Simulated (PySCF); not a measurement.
**C₅H₁₀OSi (SMILES C[SiH](C)/C=C\C=O): density, localisation and related maps**

```xyz
17

C    -1.6786    1.7100   -0.0737
Si   -0.4895    0.3071    0.4509
C    -1.3240   -1.3412   -0.0229
C     1.0422    0.6351   -0.6302
C     2.1685   -0.0737   -0.5088
C     2.2230   -1.1257    0.4875
O     1.2924   -1.4117    1.2075
H    -1.9236    1.6631   -1.1316
H    -1.2554    2.6916    0.1189
H    -2.6129    1.6497    0.4755
H    -0.1983    0.5072    1.8736
H    -2.2925   -1.1711   -0.4836
H    -0.7172   -1.9159   -0.7156
H    -1.4741   -1.9557    0.8574
H     1.0018    1.4244   -1.3682
H     3.0524    0.0928   -1.1106
H     3.1791   -1.6737    0.5640
```

Geometry: GFN2-xTB.

Level of theory: PBE0/pcSseg-1, SCF density, gas phase, non-relativistic (PySCF 2.14.0).

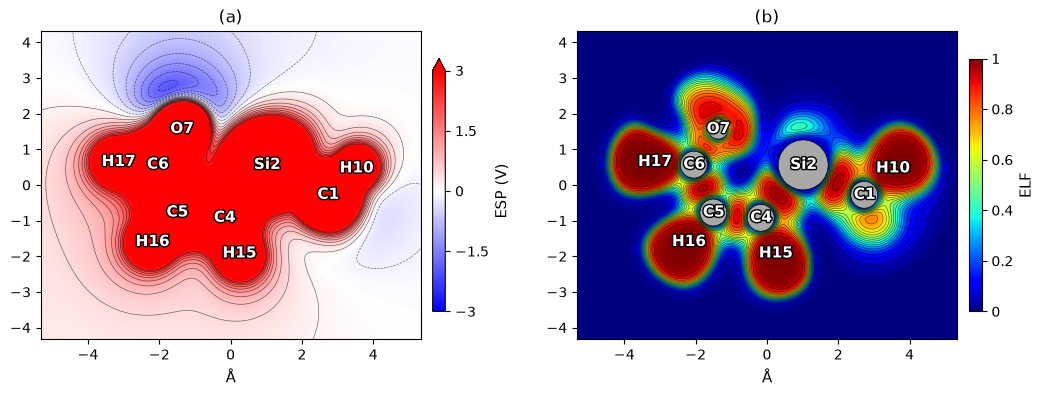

Figure 1. (a) electrostatic potential; (b) ELF on the plane of atoms C4, C5 and C6. Grey discs cover the atomic cores in the ELF map.

**What do the fields say about this system?**

- Atoms in the plane: C, Si, O and H.
- C–O (1.21 Å): the ELF peaks at about 0.85 between the atoms; a short, multiple covalent bond.
- C–C (1.34 Å): the ELF peaks at about 0.95 between the atoms; a multiple bond.
- C–Si (1.90 Å): the ELF peaks at about 1 between the atoms, as expected for localised, covalent bonding.
- C–H (1.08 Å): the ELF climbs to about 1 towards the hydrogen, as it does in any bond to H; a covalent bond by its length.
- C–C (1.45 Å): the ELF peaks at about 0.95 between the atoms, as expected for localised, covalent bonding.
- The ELF also peaks beside O7, away from the bonds: lone-pair regions.
- In this plane, outside the dense part of the molecule, the potential is most negative (−1.9 V) near O7.

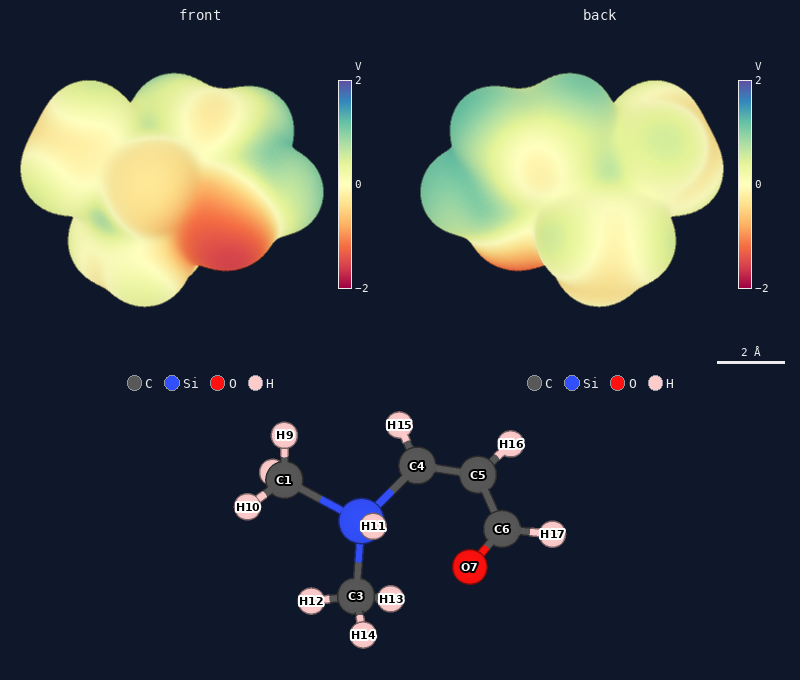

Figure 2. The molecular electrostatic potential painted on the density surface at 0.002 e/bohr³, seen from the front and from behind; the colour scale runs from red (negative) to blue (positive). The bare structure is drawn below in the same view.

**Which sites attract a positive test charge, and which a negative one?**

A positive charge is drawn to the negative regions and a negative charge to the positive ones. The most negative region (about −1.5 V, or −35 kcal/mol for a unit charge) lies over O7, the most positive (about +1.2 V, or +28 kcal/mol for a unit charge) over C5, C6, H16 and H17. O7 is a likely acceptor of a hydrogen bond.

**What dipole moment does the calculation give?**

Its dipole moment is 2.37 D.

The PBE0/pcSseg-1 NMR shielding run behind this (17 atoms in its input) took 81 s (wall time) on one thread of Intel Xeon at 2.5 GHz, with a peak memory of 0.8 GiB. The host was shared with other jobs, which can slow a run.
